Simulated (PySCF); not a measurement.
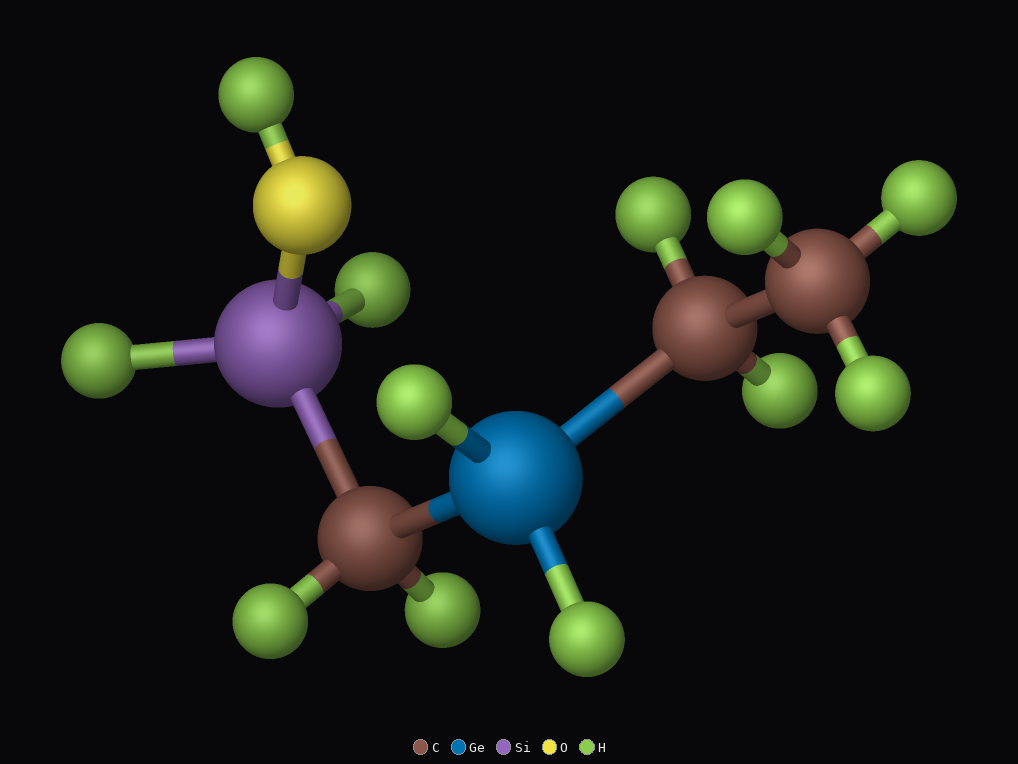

The computed structure is the end point of a GFN2-xTB optimisation. No frequency run is at hand to confirm it as a minimum. Properties computed with CAM-B3LYP/def2-SVPD, gas phase (PySCF 2.14.0). Excitations: vertical, linear response.

**Estimate the dipole moment.**

1.59 D.

**Estimate the brightest of the 8 lowest singlets.**

7.41 eV.

**Give the HOMO energy (Kohn–Sham orbital) at this level.**

−9.24 eV.

**What is the mean static polarisability?**

96.9 bohr³.

The geometry is semi-empirical. Around Ge, Si such bond lengths and angles can be off by a tenth of an ångström or more and by several degrees, and values that hang on the shape move with them.

Timing: the TDDFT CAM-B3LYP/def2-SVPD run behind this (18 atoms in its input) took 2.5 min of wall time on one thread of Arm Neoverse N1, with a peak memory of 1.1 GiB. The host was shared, so the time is rough.
